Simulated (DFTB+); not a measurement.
Geometry relaxation, with input and output: C2H5ClSi

- system: C2H5ClSi
- method: GFN1-xTB, R-SCC, dispersion built in (DFTB+ 25.1)

The geometry comes from this level: GFN2-xTB.

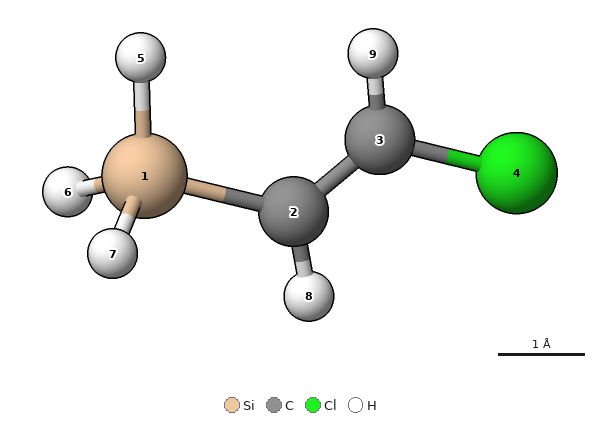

Fig. 1: The starting structure (ball-and-stick view, seen at a tilt; atoms are numbered from 1 in the order of the input).

The input (dftb_in.hsd):
```
# GFN1-XTB geometry optimisation
Geometry = xyzFormat {
  <<< "geo.xyz"
}

Driver = GeometryOptimisation {
  Optimiser = Rational {}
  MaxSteps = 200
  Convergence {
    GradElem = 0.01
  }
  AppendGeometries = Yes
}

Hamiltonian = xTB {
  Method = "GFN1-xTB"
  SCCTolerance = 1e-08
}

Analysis {
  PrintForces = Yes
}

Options {
  WriteResultsTag = Yes
}

ParserOptions {
  ParserVersion = 14
}
```

File geo.xyz:
```
9

Si    -0.816700     1.117510     0.035360
C     -0.147100    -0.640680     0.006950
C      1.138240    -0.935970    -0.051170
Cl     1.748690    -2.552710    -0.073360
H      0.293650     2.064490    -0.049030
H     -1.719170     1.286420    -1.105090
H     -1.559720     1.310280     1.282320
H     -0.861240    -1.452590     0.042810
H      1.923350    -0.196760    -0.088790
```

Run on 1 thread of Intel Xeon @ 2.50GHz (Skylake/Cascade Lake), 32 GiB of memory available, shared host.

Run as:
```bash
dftb+ > run.log
```

Output:
```
|  DFTB+ development version (commit: a23bfb2)

Reading input file 'dftb_in.hsd'
Parser version: 14

--------------------------------------------------------------------------------

Processed input in HSD format written to 'dftb_pin.hsd'

Starting initialization...
--------------------------------------------------------------------------------
OpenMP threads:              1
Chosen random seed:          1981532073
Current stacksize:           unlimited
Mode:                        Geometry optimisation relaxation
Self consistent charges:     Yes
SCC-tolerance:                 0.100000E-07
Max. scc iterations:                    100
Shell resolved Hubbard:      Yes
Spin polarisation:           No
Nr. of up electrons:            12.000000
Nr. of down electrons:          12.000000
Periodic boundaries:         No
Electronic solver:           Relatively robust
Mixer:                       Broyden mixer
Mixing parameter:                  0.200000
Nr. of chrg. vec. in memory:            100
Max. SCC-cycles:                        100
Max. nr. of geometry steps:             200
tblite library version:      0.3.0
-> parametrization:          GFN1-xTB
-> repulsion:                Yes
-> dispersion:               Yes
-> halogen bonding:          Yes
-> electrostatics:           Yes
   -> isotropic:             Yes
   -> anisotropic:           No
   -> third-order:           Yes
Electronic temperature:              0.950045E-03 H      0.258520E-01 eV
Initial charges:             Set automatically (system chrg:   0.000E+00)
Included shells:            Si:  s, p, d
                             C:  s, p
                            Cl:  s, p, d
                             H:  s, s2
Extra options:
                             Mulliken analysis
                             Force calculation
Force type                   original

--------------------------------------------------------------------------------

***  Geometry step: 0

 iSCC Total electronic   Diff electronic      SCC error
    1   -0.13112521E+02    0.00000000E+00    0.12308937E+01
    2   -0.13125658E+02   -0.13112521E+02    0.88610599E+00
    3   -0.13126117E+02   -0.13136730E-01    0.31474908E+00
    4   -0.13130537E+02   -0.45928948E-03    0.49005996E-01
    5   -0.13130926E+02   -0.44203834E-02    0.15359268E-01
    6   -0.13130987E+02   -0.38889624E-03    0.46727713E-02
    7   -0.13130992E+02   -0.60975757E-04    0.20920606E-02
    8   -0.13130993E+02   -0.53354470E-05    0.76635977E-03
    9   -0.13130993E+02   -0.54366475E-06    0.54824896E-03
   10   -0.13130993E+02   -0.17624130E-07    0.41879946E-04
   11   -0.13130993E+02   -0.23456268E-07    0.10113896E-04
   12   -0.13130993E+02   -0.25849545E-09    0.28390501E-05
   13   -0.13130993E+02   -0.14418688E-10    0.93771305E-06
   14   -0.13130993E+02   -0.79403151E-12    0.17872674E-06
   15   -0.13130993E+02   -0.12256862E-12    0.11743190E-07
   16   -0.13130993E+02   -0.71054274E-14    0.59016600E-08

Total Energy:                      -13.0003597341 H         -353.7578 eV
Extrapolated to 0K:                -13.0003597341 H         -353.7578 eV
Total Mermin free energy:          -13.0003597341 H         -353.7578 eV
Force related energy:              -13.0003597341 H         -353.7578 eV

total energy  -1.3000360E+01 H       energy change -1.3000360E+01 H
gradient norm  3.4119055E-02 H/a0    max. gradient  1.7276808E-02 H/a0
step length    0.0000000E+00 a0      max. step      0.0000000E+00 a0

--------------------------------------------------------------------------------

***  Geometry step: 1

 iSCC Total electronic   Diff electronic      SCC error
    1   -0.13126622E+02    0.00000000E+00    0.15115201E-01
    2   -0.13126641E+02    0.43707100E-02    0.10135795E-01
    3   -0.13126647E+02   -0.18479887E-04    0.37632681E-02
    4   -0.13126647E+02   -0.59818266E-05    0.11808129E-02
    5   -0.13126647E+02   -0.56941655E-06    0.29268885E-03
    6   -0.13126647E+02   -0.67361599E-07    0.14039417E-03
    7   -0.13126647E+02   -0.48557016E-08    0.63843845E-04
    8   -0.13126647E+02   -0.10160139E-08    0.55013487E-05
    9   -0.13126647E+02   -0.36253667E-10    0.13969208E-05
   10   -0.13126647E+02   -0.64339645E-11    0.24090391E-06
   11   -0.13126647E+02   -0.20961011E-12    0.24393089E-07
   12   -0.13126647E+02   -0.53290705E-14    0.25399740E-08

Total Energy:                      -13.0009717284 H         -353.7744 eV
Extrapolated to 0K:                -13.0009717284 H         -353.7744 eV
Total Mermin free energy:          -13.0009717284 H         -353.7744 eV
Force related energy:              -13.0009717284 H         -353.7744 eV

total energy  -1.3000972E+01 H       energy change -6.1199431E-04 H
gradient norm  1.2421151E-02 H/a0    max. gradient  5.0851367E-03 H/a0
step length    3.4119055E-02 a0      max. step      1.7276808E-02 a0

Geometry converged

--------------------------------------------------------------------------------
--------------------------------------------------------------------------------
SCC                                    +       0.03 ( 66.2%)       0.05 ( 78.5%)
--------------------------------------------------------------------------------
Missing                                +       0.01 ( 33.8%)       0.01 ( 21.5%)
Total                                  =       0.04 (100.0%)       0.06 (100.0%)
--------------------------------------------------------------------------------
```

File detailed.out:
```
Fermi distribution function

Geometry optimization step: 1

********************************************************************************
 iSCC Total electronic   Diff electronic      SCC error
   12   -0.13126647E+02   -0.53290705E-14    0.25399740E-08
********************************************************************************

 Total charge:    -0.00000000

 Atomic gross charges (e)
 Atom           Charge
    1       0.24257271
    2      -0.15799109
    3       0.11960363
    4      -0.09600541
    5      -0.06974730
    6      -0.06581176
    7      -0.06575979
    8       0.05687520
    9       0.03626381

Nr. of electrons (up):     24.00000000
Atom populations (up)
 Atom       Population
    1       3.75742729
    2       4.15799109
    3       3.88039637
    4       7.09600541
    5       1.06974730
    6       1.06581176
    7       1.06575979
    8       0.94312480
    9       0.96373619

l-shell populations (up)
 Atom Sh.   l       Population
    1   1   0       1.30142447
    1   2   1       1.92778117
    1   3   2       0.52822165
    2   1   0       1.08470725
    2   2   1       3.07328384
    3   1   0       1.07392408
    3   2   1       2.80647230
    4   1   0       1.94198082
    4   2   1       5.16359607
    4   3   2      -0.00957147
    5   1   0       1.07300743
    5   2   0      -0.00326012
    6   1   0       1.06865714
    6   2   0      -0.00284538
    7   1   0       1.06858245
    7   2   0      -0.00282266
    8   1   0       0.93193587
    8   2   0       0.01118892
    9   1   0       0.94780644
    9   2   0       0.01592975

Orbital populations (up)
 Atom Sh.   l   m       Population  Label
    1   1   0   0       1.30142447  s
    1   2   1  -1       0.59306730  p_y
    1   2   1   0       0.67945321  p_z
    1   2   1   1       0.65526066  p_x
    1   3   2  -2       0.09051902  d_xy
    1   3   2  -1       0.15579924  d_yz
    1   3   2   0       0.08869722  d_z2
    1   3   2   1       0.06820829  d_xz
    1   3   2   2       0.12499787  d_x2-y2
    2   1   0   0       1.08470725  s
    2   2   1  -1       1.11226662  p_y
    2   2   1   0       0.99862410  p_z
    2   2   1   1       0.96239311  p_x
    3   1   0   0       1.07392408  s
    3   2   1  -1       0.83723878  p_y
    3   2   1   0       0.97278442  p_z
    3   2   1   1       0.99644910  p_x
    4   1   0   0       1.94198082  s
    4   2   1  -1       1.37165666  p_y
    4   2   1   0       1.89850238  p_z
    4   2   1   1       1.89343703  p_x
    4   3   2  -2      -0.00256624  d_xy
    4   3   2  -1       0.00060372  d_yz
    4   3   2   0       0.00313208  d_z2
    4   3   2   1      -0.00623151  d_xz
    4   3   2   2      -0.00450953  d_x2-y2
    5   1   0   0       1.07300743  s
    5   2   0   0      -0.00326012  s2
    6   1   0   0       1.06865714  s
    6   2   0   0      -0.00284538  s2
    7   1   0   0       1.06858245  s
    7   2   0   0      -0.00282266  s2
    8   1   0   0       0.93193587  s
    8   2   0   0       0.01118892  s2
    9   1   0   0       0.94780644  s
    9   2   0   0       0.01592975  s2

Fermi level:                        -0.3633938400 H           -9.8884 eV
Band energy:                       -13.4827556940 H         -366.8844 eV
TS:                                  0.0000000000 H            0.0000 eV
Band free energy (E-TS):           -13.4827556940 H         -366.8844 eV
Extrapolated E(0K):                -13.4827556940 H         -366.8844 eV
Input / Output electrons (q):     24.0000000000     24.0000000000

Energy H0:                         -13.1326961270 H         -357.3588 eV
Energy SCC:                          0.0060487147 H            0.1646 eV
Total Electronic energy:           -13.1266474122 H         -357.1942 eV
Repulsive energy:                    0.1287630681 H            3.5038 eV
Halogen correction energy:           0.0000000000 H            0.0000 eV
Total energy:                      -13.0009717284 H         -353.7744 eV
Extrapolated to 0:                 -13.0009717284 H         -353.7744 eV
Total Mermin free energy:          -13.0009717284 H         -353.7744 eV
Force related energy:              -13.0009717284 H         -353.7744 eV

Non-constrained calculation

SCC converged

Full geometry written in geo_end.{xyz|gen}

Total Forces
    1     -0.000773921415      0.000712259294      0.000028307079
    2      0.003895703724      0.005005118294     -0.000166046830
    3     -0.005085136677     -0.003500937205      0.000307072586
    4     -0.000272938528      0.000501047464     -0.000004595264
    5     -0.002766406660     -0.001676625289      0.000264943944
    6      0.001692312027      0.000760419261      0.003118716086
    7      0.001289101222      0.000707746711     -0.003387716512
    8     -0.000884912171     -0.004763304659      0.000047468919
    9      0.002906198479      0.002254276128     -0.000208150009

Maximal derivative component:        0.508514E-02 au

Dipole moment:    0.08033141    0.16014304   -0.00175105 au
Dipole moment:    0.20418209    0.40704305   -0.00445072 Debye

Geometry converged
```

Trajectory as extended XYZ (Å, eV, eV/Å), 2 frames, from step=0 to step=1:
```
9
Properties=species:S:1:pos:R:3 step=0 energy=-353.75781
Si   -0.8167    1.1175    0.0354
C    -0.1471   -0.6407    0.0069
C     1.1382   -0.9360   -0.0512
Cl    1.7487   -2.5527   -0.0734
H     0.2937    2.0645   -0.0490
H    -1.7192    1.2864   -1.1051
H    -1.5597    1.3103    1.2823
H    -0.8612   -1.4526    0.0428
H     1.9233   -0.1968   -0.0888
9
Properties=species:S:1:pos:R:3 step=1 energy=-353.77446
Si   -0.8168    1.1168    0.0354
C    -0.1560   -0.6315    0.0073
C     1.1472   -0.9425   -0.0515
Cl    1.7483   -2.5514   -0.0733
H     0.2920    2.0635   -0.0489
H    -1.7180    1.2867   -1.1032
H    -1.5588    1.3106    1.2802
H    -0.8625   -1.4567    0.0429
H     1.9247   -0.1953   -0.0889
```

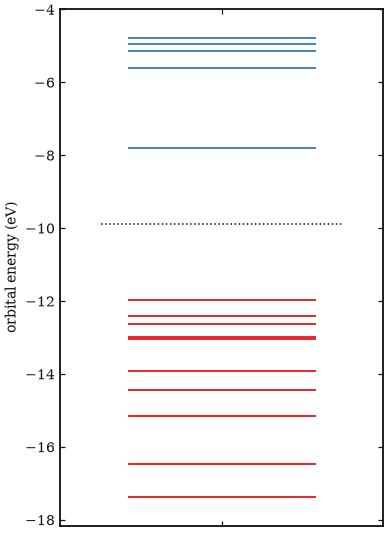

Fig. 2: Orbital energies near the frontier; the dotted line parts filled from empty levels, and levels within 0.02 eV of each other stand side by side. Highest filled −11.96 eV, lowest empty −7.81 eV, 4.15 eV apart.

Summary:

| quantity | value |
| --- | --- |
| outcome | converged |
| Mermin free energy | −13.000972 hartree |
| basis functions | 36 |
| largest force | 0.326 eV/Å |
| HOMO | −11.96 eV |
| LUMO | −7.81 eV |
| dipole moment | 0.46 D |
| peak memory | 0.072 GiB |

Settings noted for this run: gtol. These settings are looser than, or depart from, a standard set-up, so the numbers are not reference values for this system.

Timing: the DFTB+ run behind this (9 atoms in its input) took 0.1 s of wall time on one thread of Intel Xeon Platinum 8259CL (Skylake/Cascade Lake). The machine was shared with other jobs, which can slow a run.
